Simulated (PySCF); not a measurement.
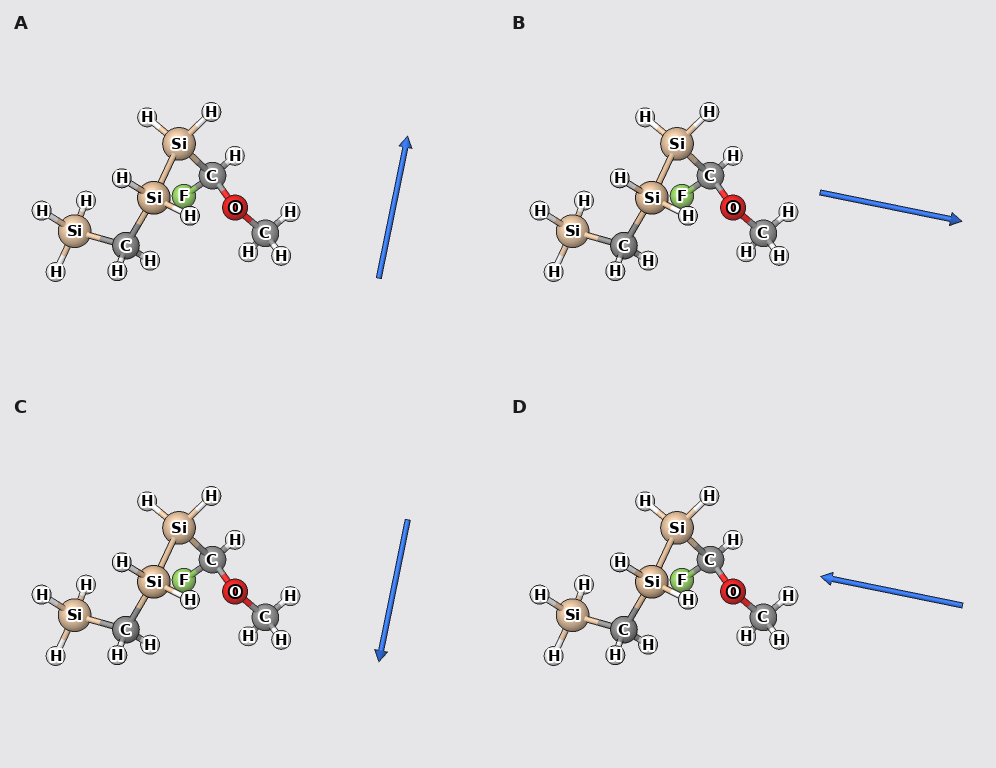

The same molecule four times, each with an arrow. Computed geometry: GFN2-xTB optimisation. No frequency run is at hand to confirm it as a minimum. Method: PBE0/pcSseg-1, gas phase (PySCF 2.14.0).

Question: Which arrow points along the dipole moment, from the negative to the positive end?

Answer: B. The dipole moment is 1.97 D.

The geometry is semi-empirical. Around Si such bond lengths and angles can be off by a tenth of an ångström or more and by several degrees, and values that hang on the shape move with them.

The PBE0/pcSseg-1 NMR shielding run behind this (21 atoms in its input) needed 95 s of wall time on one thread of Arm Neoverse N1, with a peak memory of 1.1 GiB. The host was shared with other jobs.
